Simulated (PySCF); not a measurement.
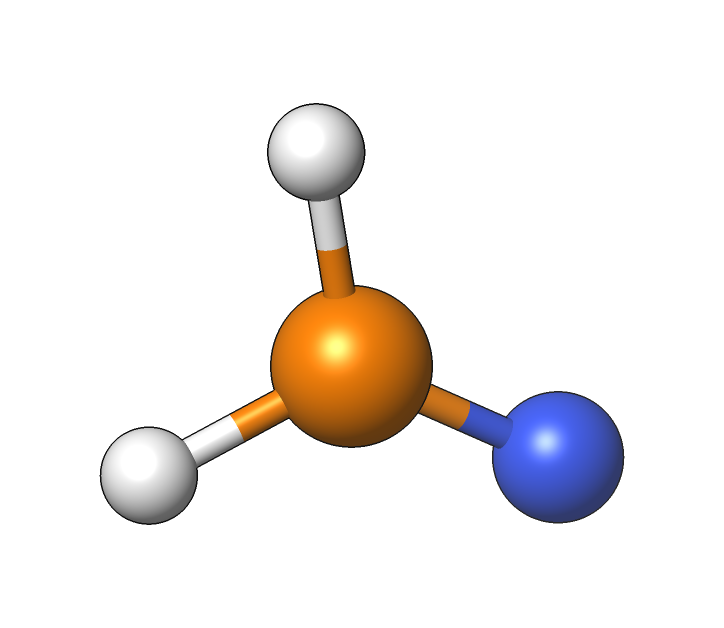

Rendered structure (ball-and-stick style). Colours: phosphorus orange, nitrogen blue, hydrogen white.

Computed geometry: PBE0/def2-TZVP optimisation.

Which formula does it have?

H₂NP, 4 atoms: 2 hydrogen, 1 nitrogen and 1 phosphorus.

What is the point group of this geometry?

C2v.

More results for the same structure follow; atom numbers are the same in all pictures, views and colours differ.

### Geometry

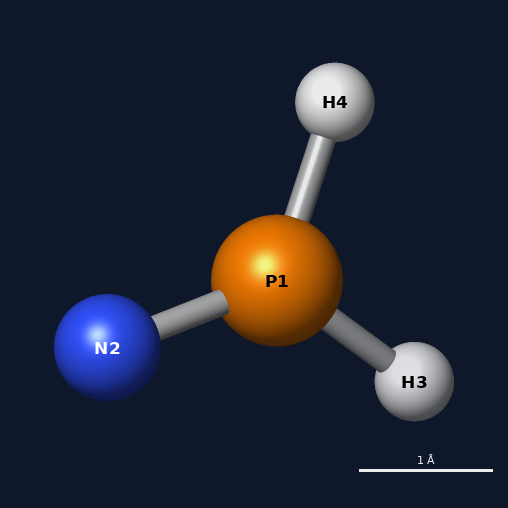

The atoms are numbered.

How are the neighbours of atom 1 arranged?

P1 has 3 neighbours (N2 at 1.50, H3 at 1.42, H4 at 1.42 Å); the arrangement is trigonal planar.

### Electronic properties

Properties computed with RKS-based PBE0, P def2-TZVP, N def2-TZVP, H def2-TZVP; non-relativistic; density fitting (PySCF 2.14.0).

Computed properties:

- dipole moment: 4.12 D
- HOMO energy (Kohn–Sham orbital): −7.28 eV
- LUMO energy (Kohn–Sham orbital): −2.47 eV
- HOMO–LUMO gap: 4.81 eV
- mean static polarisability: 29.9 bohr³
- ideal-gas entropy at 298 K (rigid rotor, harmonic): 234.8 J/(mol K)
- harmonic zero-point energy: 50.6 kJ/mol

### Vibrations

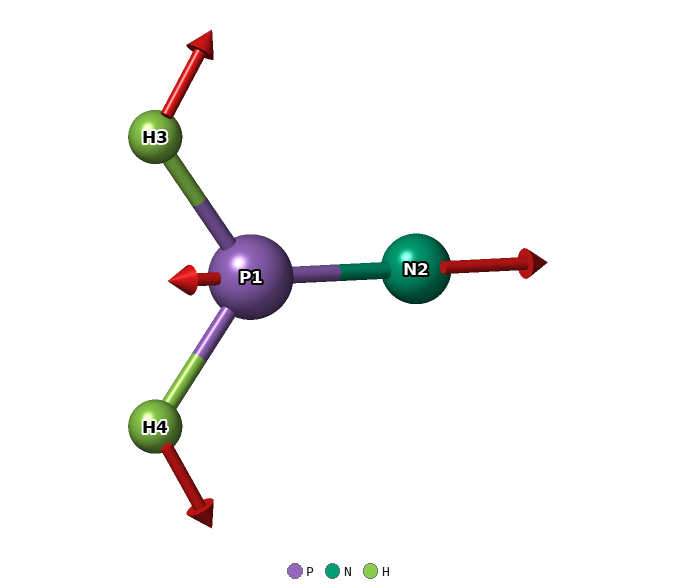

The arrows show one normal mode. Harmonic vibrations computed with RKS-based PBE0, P def2-TZVP, N def2-TZVP, H def2-TZVP; non-relativistic; density fitting (PySCF 2.14.0) at a stationary point of the same level.

Estimate its harmonic wavenumber.

1297 cm⁻¹, symmetry a1 in C2v, infrared intensity 2.2 km/mol; it is mode 4 of 6 counted from the lowest.

### Charges

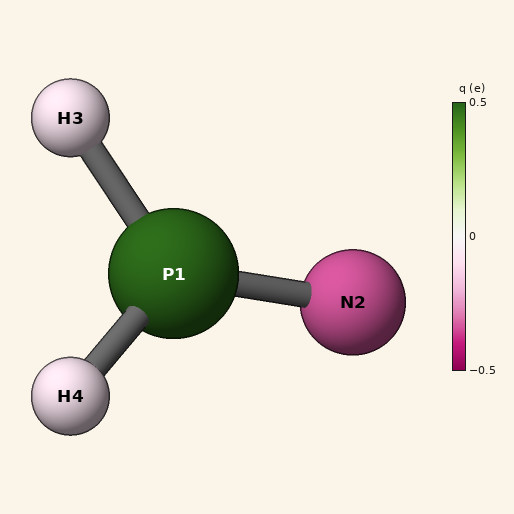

Atoms are coloured by their atomic polar tensor charges. Level of theory: RKS-based PBE0, P def2-TZVP, N def2-TZVP, H def2-TZVP; non-relativistic; density fitting (PySCF 2.14.0).

List the atomic polar tensor charges.

```
atom  value (e)
  P1       0.48
  N2      −0.34
  H3      −0.07
  H4      −0.07
```

Run time: the PySCF run behind this (4 atoms in its input) needed 14 s on 2 threads of Arm Neoverse V2. The host was shared with other jobs.
